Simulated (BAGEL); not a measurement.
# BNH3O2 (SMILES NB([O])O): a first try and a second

Aim: the energy of BNH3O2 at UHF/6-31G* (density fitting with qzvpp-jkfit, spherical functions).

Program for the calculation: BAGEL 1.2.2.

3 further runs of the same task are left out: 3 that didn't finish.

**1. The structure to begin with**

The species is BNH3O2 (7 atoms), meant as a doublet with charge 0. As SMILES, `NB([O])O`. Geometry: relaxed at GFN2-xTB. This is one conformer, not always the lowest.

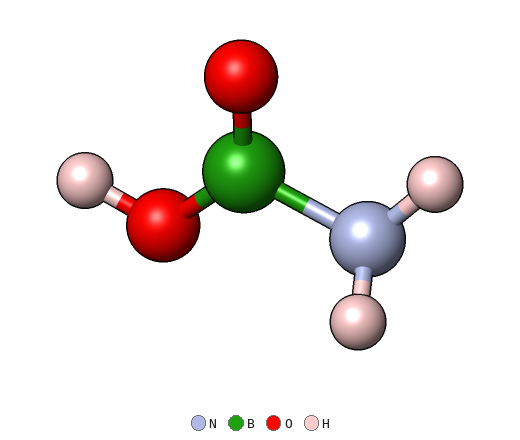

The structure, seen from a chosen angle (nitrogen light blue, boron green, oxygen red, hydrogen pink).

**2. First attempt**

File input.json:

```json
{ "bagel" : [

{
  "title" : "molecule",
  "basis" : "6-31gs.json",
  "df_basis" : "qzvpp-jkfit",
  "angstrom" : true,
  "geometry" : [
    { "atom" : "N", "xyz" : [      -0.801780,       0.766820,       0.099020 ] },
    { "atom" : "B", "xyz" : [       0.172390,      -0.379600,       0.041570 ] },
    { "atom" : "O", "xyz" : [       0.293310,      -0.814520,       1.247550 ] },
    { "atom" : "O", "xyz" : [       0.744180,      -0.638140,      -1.152780 ] },
    { "atom" : "H", "xyz" : [      -0.367810,       1.675200,       0.000740 ] },
    { "atom" : "H", "xyz" : [      -1.411270,       0.750420,       0.904460 ] },
    { "atom" : "H", "xyz" : [       1.370990,      -1.360190,      -1.140560 ] }
  ]
},

{
  "title" : "rohf",
  "nopen" : 1
},

{
  "title" : "print",
  "file" : "orbitals.molden",
  "orbitals" : true
}

]}
```

The basis set 6-31G* is read from a file made from the Basis Set Exchange's data (not shown).

Started as:

```sh
$ BAGEL_NUM_THREADS=1 BAGEL input.json > input.out
```

The log of the run:

```text
* using 1 threads per process

  ===============================================================
  ===============================================================

  *** Geometry ***

  { "atom" : "N", "xyz" : [     -1.515145,      1.449080,      0.187121 ] },
  { "atom" : "B", "xyz" : [      0.325770,     -0.717340,      0.078556 ] },
  { "atom" : "O", "xyz" : [      0.554276,     -1.539220,      2.357528 ] },
  { "atom" : "O", "xyz" : [      1.406296,     -1.205910,     -2.178438 ] },
  { "atom" : "H", "xyz" : [     -0.695060,      3.165669,      0.001398 ] },
  { "atom" : "H", "xyz" : [     -2.666914,      1.418088,      1.709182 ] },
  { "atom" : "H", "xyz" : [      2.590796,     -2.570387,     -2.155346 ] },

  Number of auxiliary basis functions:      360

  Since a DF basis is specified, we compute 2- and 3-index integrals:
    o Being stored without compression. Storage requirement is 0.011 GB

  Number of basis functions:       62
  Number of electrons      :       31

    * METHOD: MOLECULE                             0.09

  *** Open-shell HF ***

  === Nuclear Repulsion ===
   108.6426610902

      * DIIS with orbital gradients will be used.

  === ROHF iteration (6-31gs.json) ===
      0       -230.34619147          0.06019062           0.04
      1       -230.51100950          0.04308022           0.04
      2       -230.55031421          0.03346281           0.04
      3       -230.63106210          0.00480625           0.04
      4       -230.63191230          0.00170372           0.04
      5       -230.63378163          0.00206598           0.04
      6       -230.63341916          0.00199634           0.04
      7       -230.63445963          0.00212177           0.04
      8       -230.62841868          0.00126053           0.04
      9       -230.62635843          0.00130648           0.04
[... 86 lines of this table left out ...]
     96       -230.61948466          0.00378235           0.04
     97       -230.62974817          0.00155275           0.04
     98       -230.62831874          0.00119206           0.04
     99       -230.62827637          0.00120013           0.04
    * Max iteration reached in SCF.

    * S^2 (ROHF) is 0.7500

    * Permanent dipole moment:
           (    0.535764,    -1.179161,     0.519647) a.u.

    * METHOD: ROHF                                 3.64

    * METHOD: PRINT                                0.01

  ===============================================================
```

It took 3.9 s on 1 thread of Arm Neoverse V2, shared host.

**3. What went wrong**

The iterations ended before the threshold was met.

In place of `"title" : "rohf",` the sound input has `"title" : "uhf",`. The next try takes another reference, UHF in place of ROHF: a different method, not a cure for the first.

**4. Try two**

input.json: that of step 2 with these lines changed.

```diff
@@ -19,3 +19,3 @@
 {
-  "title" : "rohf",
+  "title" : "uhf",
   "nopen" : 1
```

The basis set 6-31G* is read from a file made from the Basis Set Exchange's data (not shown).

Started as:

```sh
$ BAGEL_NUM_THREADS=1 BAGEL input.json > input.out
```

The log of the run:

```text
* using 1 threads per process

  ===============================================================
  ===============================================================

  *** Geometry ***

  { "atom" : "N", "xyz" : [     -1.515145,      1.449080,      0.187121 ] },
  { "atom" : "B", "xyz" : [      0.325770,     -0.717340,      0.078556 ] },
  { "atom" : "O", "xyz" : [      0.554276,     -1.539220,      2.357528 ] },
  { "atom" : "O", "xyz" : [      1.406296,     -1.205910,     -2.178438 ] },
  { "atom" : "H", "xyz" : [     -0.695060,      3.165669,      0.001398 ] },
  { "atom" : "H", "xyz" : [     -2.666914,      1.418088,      1.709182 ] },
  { "atom" : "H", "xyz" : [      2.590796,     -2.570387,     -2.155346 ] },

  Number of auxiliary basis functions:      360

  Since a DF basis is specified, we compute 2- and 3-index integrals:
    o Being stored without compression. Storage requirement is 0.011 GB

  Number of basis functions:       62
  Number of electrons      :       31

    * METHOD: MOLECULE                             0.09

  *** Open-shell HF ***

  === Nuclear Repulsion ===
   108.6426610902

      * DIIS with orbital gradients will be used.

  === UHF iteration (6-31gs.json) ===
      0       -230.34619147          0.06019062           0.04
      1       -230.52330916          0.04222702           0.04
      2       -230.57573502          0.03091005           0.04
      3       -230.64385764          0.00406075           0.04
      4       -230.64669590          0.00224702           0.04
      5       -230.65023307          0.00245673           0.04
      6       -230.65041149          0.00246138           0.04
      7       -230.64487672          0.00227578           0.04
      8       -230.62624075          0.00727114           0.04
      9       -230.63694014          0.00330476           0.04
[... 54 lines of this table left out ...]
     64       -230.67242672          0.00000004           0.04
     65       -230.67242672          0.00000003           0.04
     66       -230.67242672          0.00000002           0.04
     67       -230.67242672          0.00000001           0.03
    * SCF iteration converged.

    * S^2 (UHF) is 0.7626

    * Permanent dipole moment:
           (   -0.513104,     0.171352,    -0.217307) a.u.

    * METHOD: UHF                                  2.54

    * METHOD: PRINT                                0.01

  ===============================================================
```

Wall time 2.8 s (1 thread of Arm Neoverse V2, shared host).

**5. Outcome**

At UHF/6-31G* (density fitting with qzvpp-jkfit, spherical functions):

```
     quantity          value
 total energy  -230.67243 Eh
dipole moment         1.48 D
         ⟨S²⟩          0.763
```
